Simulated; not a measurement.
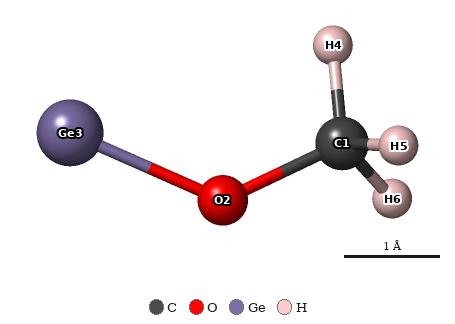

Fig. 1: The starting structure (ball-and-stick view, seen at a tilt; atoms are numbered from 1 in the order of the input). Sticks mark near contacts.

## CH3GeO: geometry relaxation

The run: geometry relaxation of CH3GeO, multiplicity 2. Method and program: r2SCAN/def2-SVP, UKS.

Figures and captions count atoms from 1; the log counts them from 0 in places.

**Input file**
```yaml
crystal:
  periodic: [false, false, false]
  atoms:
    - symbol: C
      position_ang: [-0.504800, 0.491500, 0.394900]
    - symbol: O
      position_ang: [0.412400, 0.624200, -0.671900]
    - symbol: Ge
      position_ang: [1.441700, -0.610700, -1.398400]
    - symbol: H
      position_ang: [-0.548500, -0.532200, 0.773800]
    - symbol: H
      position_ang: [-0.208000, 1.161100, 1.206600]
    - symbol: H
      position_ang: [-1.498700, 0.788500, 0.049700]
basis:
  gaussian: {orbitals: def2-SVP}
relax: {}
hamiltonian: {xc: {name: r2SCAN}}
magnetization: {spin_polarized: true, initial_magnetization: 1}
```

Command:
```bash
dft run job.yaml --threads 1 --pin off --max-ram 3480MiB --events-out events.jsonl --progress --plain --runs-dir runs
```

**Log**
```
The last accepted step is kept in runs//last_step.txt (removed where the run ends without a failure and the disk answers)
Functional definition: r2SCAN
  name "r2SCAN"
  parameter k0 = 0.174
  parameter k1 = 0.065
  parameter a1 = 4.9479
  exchange = r2scan_x(k0 = k0, k1 = k1, a1 = a1)
  correlation = r2scan_c
826 factors; their error is unknown
mean field evaluation 1: about -59632.9713 eV, gradient 3.6e1 eV
mean field evaluation 2: about -59560.4247 eV, gradient 1.2e2 eV
mean field evaluation 4: about -59638.5305 eV, gradient 7.9e0 eV
mean field evaluation 8: about -59638.7880 eV, gradient 1.3e-1 eV
mean field evaluation 16: about -59638.7363 eV, gradient 7.1e-5 eV
mean field evaluation 32: about -59638.3032 eV, gradient 1.2e-1 eV
mean field -59638.73634051 eV, -2191.6831359265 hartree, gradient 1.3e-5 eV, S^2 0.755780; 3 other end points of the search recorded, 0 dependent functions left out
the calculation of the forces begins
reference -59638.73635070 eV, -2191.6831363007 hartree; 25, 24 occupied and 50, 51 virtual orbitals, 826 factors
relax step   1: F+E_penalty+E_count = -59638.73634051 eV  Δ(F+E_penalty+E_count) = +0.000e0 eV  max|allowed force component| = 4.144e-1 eV/Å  Δτ_max = 0.0000 Å  (75 SCF iters, accepted)
these checks for a lower state are left out or cut short: starts, cluster_reference, orbital_swaps, neighbouring_geometries, increment
826 factors; their error is unknown
mean field -59638.74545727 eV, -2191.6834709611 hartree, gradient 1.2e-5 eV, S^2 0.755815; 0 other end points of the search recorded, 0 dependent functions left out
the calculation of the forces begins
reference -59638.74546747 eV, -2191.6834713360 hartree; 25, 24 occupied and 50, 51 virtual orbitals, 826 factors
relax step   2: F+E_penalty+E_count = -59638.74545727 eV  Δ(F+E_penalty+E_count) = -9.117e-3 eV  max|allowed force component| = 1.861e-1 eV/Å  Δτ_max = 0.0086 Å  (40 SCF iters, accepted)
these checks for a lower state are left out or cut short: starts, cluster_reference, orbital_swaps, neighbouring_geometries, increment
826 factors; their error is unknown
mean field -59638.74746912 eV, -2191.6835448951 hartree, gradient 1.3e-5 eV, S^2 0.755862; 0 other end points of the search recorded, 0 dependent functions left out
the calculation of the forces begins
reference -59638.74747933 eV, -2191.6835452704 hartree; 25, 24 occupied and 50, 51 virtual orbitals, 826 factors
relax step   3: F+E_penalty+E_count = -59638.74746912 eV  Δ(F+E_penalty+E_count) = -2.012e-3 eV  max|allowed force component| = 3.682e-2 eV/Å  Δτ_max = 0.0067 Å  (40 SCF iters, accepted)
these checks for a lower state are left out or cut short: starts, cluster_reference, orbital_swaps, neighbouring_geometries, increment
826 factors; their error is unknown
mean field -59638.74759860 eV, -2191.6835496537 hartree, gradient 2.5e-5 eV, S^2 0.755876; 0 other end points of the search recorded, 0 dependent functions left out
the calculation of the forces begins
reference -59638.74760882 eV, -2191.6835500289 hartree; 25, 24 occupied and 50, 51 virtual orbitals, 826 factors
relax step   4: F+E_penalty+E_count = -59638.74759860 eV  Δ(F+E_penalty+E_count) = -1.295e-4 eV  max|allowed force component| = 9.920e-3 eV/Å  Δτ_max = 0.0037 Å  (36 SCF iters, accepted)
826 factors; their error is unknown
mean field evaluation 64: about -59638.7918 eV, gradient 3.4e-1 eV
```

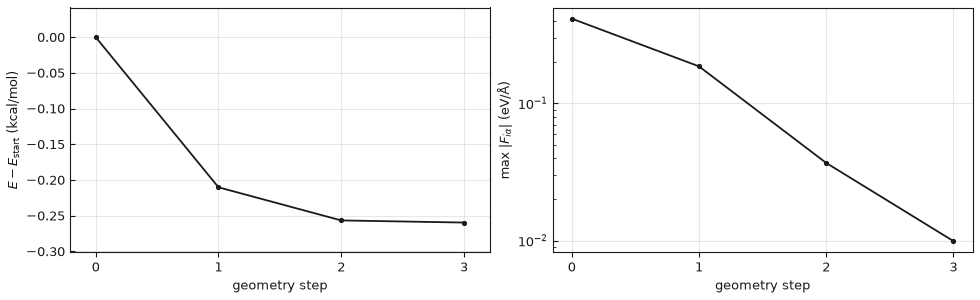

Fig. 2: Progress of the relaxation, step by step (the first geometry is step 0 here and step 1 in the log). The energy falls by 0.26 kcal/mol in 3 geometry steps. Largest force component: 0.41 eV/Å at the start, 0.0099 eV/Å at the end. The largest moves after the best rigid fit, 0.014 Å, are those of O2 and Ge3. By element the largest moves are O 0.014 Å, Ge 0.014 Å, H 0.012 Å, C 0.007 Å. Among the contacts that change: O2–Ge3 1.764 → 1.783 Å, C1–H4 1.092 → 1.107 Å, C1–H5 1.093 → 1.104 Å. (Atoms are counted from 1 in the order of the input.)

```
mean field -59638.74759860 eV, -2191.6835496537 hartree, gradient 2.5e-5 eV, S^2 0.755876; 4 other end points of the search recorded, 0 dependent functions left out
the calculation of the forces begins
reference -59638.74760882 eV, -2191.6835500289 hartree; 25, 24 occupied and 50, 51 virtual orbitals, 826 factors
Total energy: -59638.74760882 eV, -2191.6835500289 hartree
Atom 0 at    -0.500561     0.494321     0.390004 Å, force     0.007617    -0.008009    -0.006078 eV/Å
Atom 1 at     0.415754     0.637775    -0.675241 Å, force    -0.004965     0.006832     0.004766 eV/Å
Atom 2 at     1.445010    -0.623805    -1.402251 Å, force    -0.005078    -0.001230     0.005299 eV/Å
Atom 3 at    -0.545436    -0.542238     0.775169 Å, force    -0.000164     0.009920    -0.002889 eV/Å
Atom 4 at    -0.212315     1.166654     1.216482 Å, force    -0.002990    -0.004799    -0.004591 eV/Å
Atom 5 at    -1.508352     0.789693     0.050536 Å, force     0.005580    -0.002714     0.003493 eV/Å
Dipole moment:    -0.143640    -0.101086     0.193125 e Å
```

**Trajectory as extended XYZ (Å, eV, eV/Å), 4 frames, from step=1 to step=4**
```
6
Properties=species:S:1:pos:R:3:forces:R:3 step=1 energy=-59638.73634
C    -0.5048    0.4915    0.3949    0.2584   0.1053  -0.3234
O     0.4124    0.6242   -0.6719   -0.1953   0.3354   0.1076
Ge    1.4417   -0.6107   -1.3984    0.2465  -0.3114  -0.1708
H    -0.5485   -0.5322    0.7738   -0.0455  -0.4144   0.1846
H    -0.2080    1.1611    1.2066    0.0483   0.1954   0.2622
H    -1.4987    0.7885    0.0497   -0.3125   0.0897  -0.0603
6
Properties=species:S:1:pos:R:3:forces:R:3 step=2 energy=-59638.74546
C    -0.5032    0.4927    0.3930    0.1269   0.0214  -0.1486
O     0.4148    0.6279   -0.6743   -0.1454   0.1861   0.1024
Ge    1.4465   -0.6158   -1.4033    0.1200  -0.1660  -0.0793
H    -0.5491   -0.5392    0.7772   -0.0187  -0.1170   0.0589
H    -0.2097    1.1658    1.2123    0.0116   0.0535   0.0805
H    -1.5051    0.7910    0.0499   -0.0944   0.0220  -0.0139
6
Properties=species:S:1:pos:R:3:forces:R:3 step=3 energy=-59638.74747
C    -0.5015    0.4940    0.3910    0.0366  -0.0128  -0.0368
O     0.4156    0.6345   -0.6752   -0.0335   0.0310   0.0291
Ge    1.4474   -0.6221   -1.4045    0.0008  -0.0174   0.0038
H    -0.5473   -0.5420    0.7768   -0.0030   0.0060   0.0016
H    -0.2117    1.1672    1.2160   -0.0025  -0.0037  -0.0011
H    -1.5084    0.7907    0.0505    0.0016  -0.0030   0.0033
6
Properties=species:S:1:pos:R:3:forces:R:3 step=4 energy=-59638.74760
C    -0.5006    0.4943    0.3900    0.0076  -0.0080  -0.0061
O     0.4158    0.6378   -0.6752   -0.0050   0.0068   0.0048
Ge    1.4450   -0.6238   -1.4023   -0.0051  -0.0012   0.0053
H    -0.5454   -0.5422    0.7752   -0.0002   0.0099  -0.0029
H    -0.2123    1.1667    1.2165   -0.0030  -0.0048  -0.0046
H    -1.5084    0.7897    0.0505    0.0056  -0.0027   0.0035
```

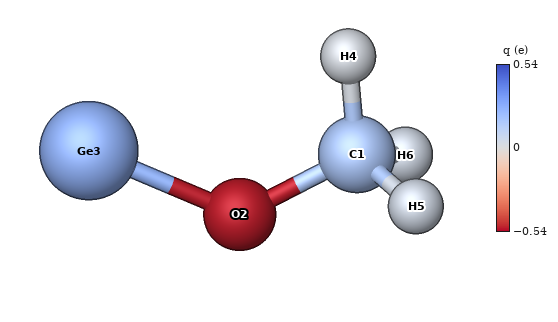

Fig. 3: Mulliken charges, as the colour of each atom (ball-and-stick view, seen at a tilt; atoms are numbered from 1 in the order of the input). By element: C +0.16, O −0.51, Ge +0.24 and H +0.02 to +0.04 e.

**Results in brief**

- outcome: converged
- total energy: −2191.683550 hartree
- basis functions: 75
- largest force: 0.013 eV/Å
- ⟨S²⟩: 0.756
- SCF solution under orbital rotations: stable
- dipole moment: 1.25 D
- hardware: 1 thread of Arm Neoverse V1, 24 GiB of memory available, shared host
- wall time: 38 s
- peak memory: 0.18 GiB
